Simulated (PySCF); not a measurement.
```xyz
3
charge 0, multiplicity 1
O    -1.3359   -0.1632    0.0000
Ti    0.0187    0.7178    0.0000
O     1.3172   -0.2442    0.0000
```

Describe the molecule in this file.

It has 3 atoms: 1 titanium and 2 oxygen (TiO₂). SMILES: `[O]=[Ti]=[O]`. The point group is C2v. Coordination: 1 Ti bent.

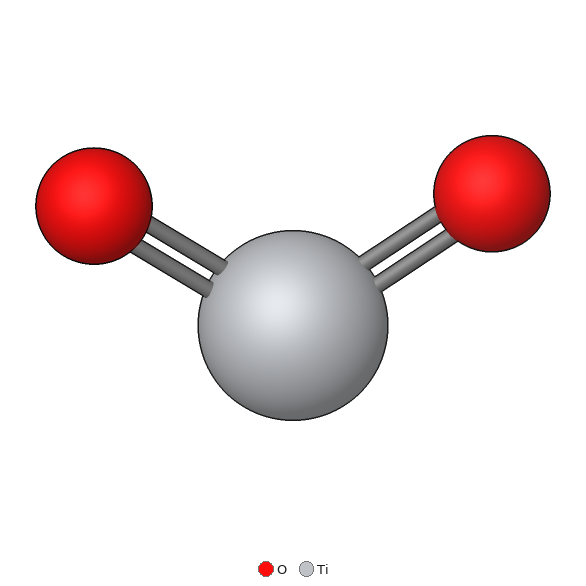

Simulated data, not a measurement (program: PySCF).

Cost: the PBE0/pcSseg-1 NMR shielding run behind this (3 atoms in its input) took 2.3 s of wall time on one thread (processor not recorded).
